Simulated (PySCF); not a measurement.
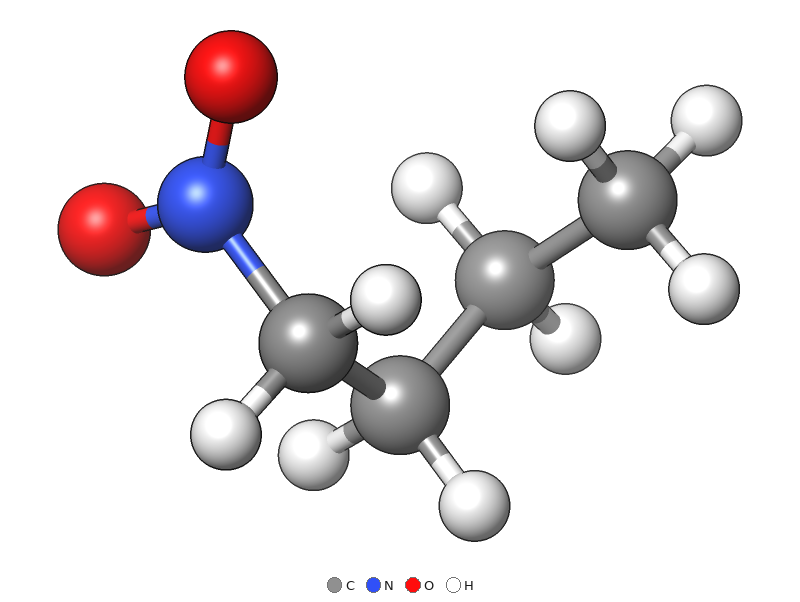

The picture shows a molecular structure as a ball-and-stick model. Every bond is drawn as one stick, whatever its order.

Computed geometry: PBE0-D3(BJ)/def2-SVP optimisation. No frequency run is at hand to confirm it as a minimum.

**Give the formula.**

C4H9NO2, 16 atoms: 4 carbon, 9 hydrogen, 1 nitrogen and 2 oxygen.

**Give a SMILES string for it.**

CCCC[N+](=O)[O-]

**Give the symmetry (Schoenflies symbol).**

C1.

**Count the bonded pairs by element.**

9 C–H, 3 C–C, 2 N–O, 1 C–N.

**Describe its rings.**

It has no ring.

More results for the same structure follow; atom numbers are the same in all pictures, views and colours differ.

Geometry

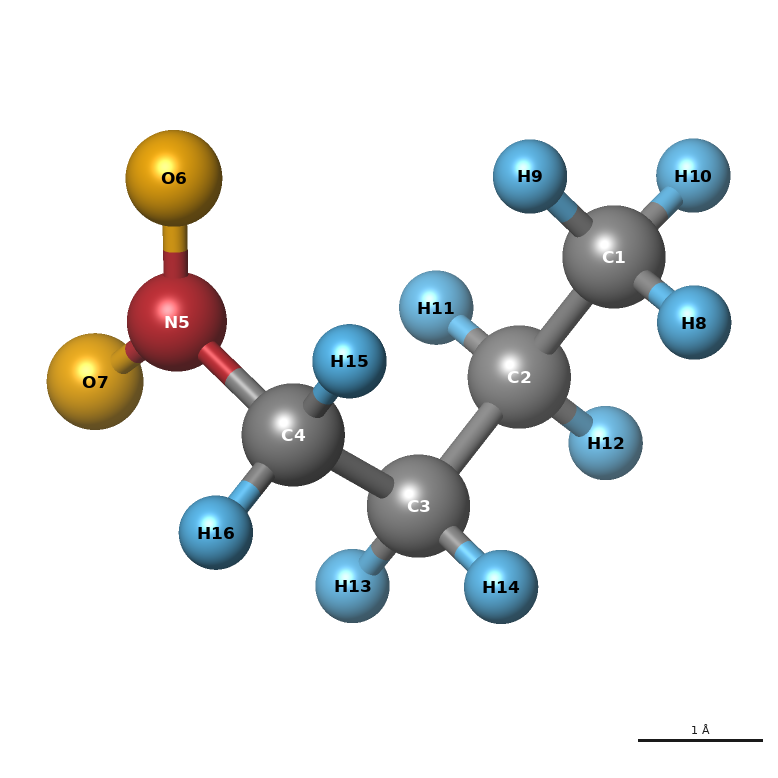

Numbered structure. No frequency run is at hand to confirm it as a minimum.

What are the angles C1–C2–C3, C1–C2–H11, C2–C3–C4, C2–C3–H14, C3–C2–H11, C3–C2–H12, C3–C4–N5, C3–C4–H16, C4–C3–H14, C4–N5–O6, N5–C4–H15, O6–N5–O7?

```json
{"angle": "C1–C2–C3", "degrees": "114.7"}
{"angle": "C1–C2–H11", "degrees": "109.6"}
{"angle": "C2–C3–C4", "degrees": "114.5"}
{"angle": "C2–C3–H14", "degrees": "110.2"}
{"angle": "C3–C2–H11", "degrees": "109.0"}
{"angle": "C3–C2–H12", "degrees": "107.8"}
{"angle": "C3–C4–N5", "degrees": "110.3"}
{"angle": "C3–C4–H16", "degrees": "111.2"}
{"angle": "C4–C3–H14", "degrees": "106.8"}
{"angle": "C4–N5–O6", "degrees": "117.7"}
{"angle": "N5–C4–H15", "degrees": "106.0"}
{"angle": "O6–N5–O7", "degrees": "125.7"}
```

Charges

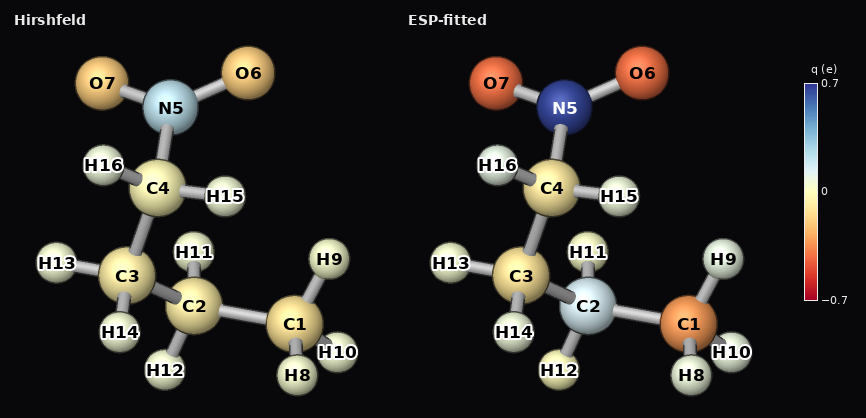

Atomic charges of one calculation by 2 schemes, on one colour scale. No frequency run is at hand to confirm it as a minimum. Level of theory: PBE0/6-311+G(2d,p) (PySCF 2.14.0).

**Which scheme gives the most polar picture (largest mean size of the charges)?**

The ESP-fitted charges are the largest in size here.

**On which atom do the schemes disagree most?**

On N5 (from 0.22 to 0.66 e).

List the charges (e), one line for each set of equivalent atoms.

```csv
atom,Hirshfeld,ESP-fitted
C1,−0.12,−0.31
C2,−0.07,0.16
C3,−0.07,−0.11
C4,−0.02,−0.09
N5,0.22,0.66
O6,−0.18,−0.41
O7,−0.19,−0.41
H8,0.04,0.07
H9,0.04,0.09
H10,0.05,0.08
H11,0.04,0.02
H12,0.05,−0.01
H13,0.05,0.04
H14,0.05,0.07
H15,0.06,0.07
H16,0.07,0.09
```

Levels of theory compared

No frequency run is at hand to confirm it as a minimum. Program: PySCF 2.14.0.

Compare HOMO–LUMO gap (eV), dipole (D) at these levels: CAM-B3LYP/pcSseg-1; PBE/pcSseg-1; PBE0/6-311+G(2d,p); PBE0/6-31G; PBE0/6-31G*; PBE0/STO-3G.

```tsv
level	HOMO–LUMO gap (eV)	dipole (D)
CAM-B3LYP/pcSseg-1	9.57	3.70
PBE/pcSseg-1	3.92	3.39
PBE0/6-311+G(2d,p)	6.81	3.71
PBE0/6-31G	6.72	3.82
PBE0/6-31G*	6.91	3.50
PBE0/STO-3G	6.52	2.62
```

NMR shielding

The questions are on isotropic NMR shieldings of the C atoms. No frequency run is at hand to confirm it as a minimum. Method: GIAO PBE0/STO-3G NMR shielding, non-relativistic, gas phase (PySCF 2.14.0).

Give the isotropic NMR shieldings of the C atoms atom by atom.

| atom | σ (ppm) |
| --- | --- |
| C1 | 216.4 |
| C2 | 210.4 |
| C3 | 205.9 |
| C4 | 177.3 |

Wall times with 16 atoms in the input: PBE0/STO-3G NMR shielding, 3.7 s; PBE0/6-31G NMR shielding, 7.4 s; PBE0/6-31G* NMR shielding, 9.6 s; PBE/pcSseg-1 NMR shielding, 23 s; CAM-B3LYP/pcSseg-1 NMR shielding, 25 s; PBE0/6-311+G(2d,p) NMR shielding, 34 s; PBE0-D3(BJ)/def2-SVP geometry optimisation, 57 s. They ran on one thread of Intel Xeon 6975P-C. Each time covers all that its run computed. The hosts were shared with other jobs, which can slow a run.
